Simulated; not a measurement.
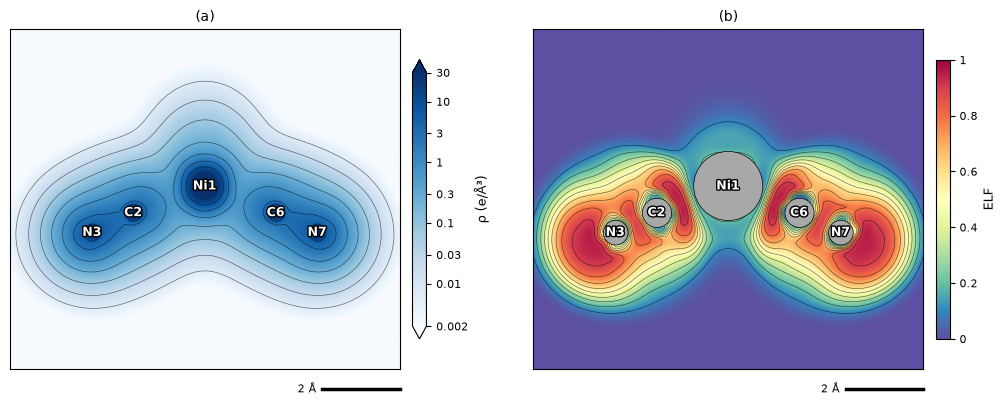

C$_{4}$N$_{4}$Ni (charge −2, triplet). (a) electron density; (b) ELF on the plane of atoms C2, Ni1 and C6. Grey discs cover the atomic cores in the ELF map.

Geometry: PBE-D4/def2-SVPD; the highest occupied orbital lies above zero, a sign that basis and functional describe the outermost electron poorly.

All numbers below come from UKS PBE0-D4/def2-TZVPD.

```xyz
9

Ni   -0.0047    0.0016   -0.2734
C     1.8245    0.0055   -0.9999
N     2.8841    0.0085   -1.5290
C     0.0166    1.5151    0.9447
N     0.0293    2.4562    1.6623
C    -1.8578    0.0057   -0.9366
N    -2.9349    0.0086   -1.4289
C     0.0155   -1.5259    0.9271
N     0.0273   -2.4753    1.6338
```

Question: Read the bonding off the picture.

Answer: Atoms in the plane: Ni, C and N. C–N (1.18 Å): the density is about 3.5 e/Å³ at the midpoint; the ELF peaks at about 0.90 between the atoms (a short, multiple covalent bond). C–Ni (1.97 Å): the density is about 0.69 e/Å³ at the midpoint; the ELF peaks at about 0.95 in the valence shell of C, 0.7 Å from its nucleus, and is about 0.30 at the midpoint. The ELF also peaks beside N3 and N7, away from the bonds: non-bonding electrons, paired or unpaired.

Timing: the PBE0-D4/def2-TZVPD single point behind this (9 atoms in its input) took 35 s of wall time on 4 threads of Arm Neoverse V2. Launch command: `dft run in.yaml --threads 4 --pin off --events-out ev --progress --plain --max-ram 8704MiB`. The host was shared with other jobs. The program was a development build.
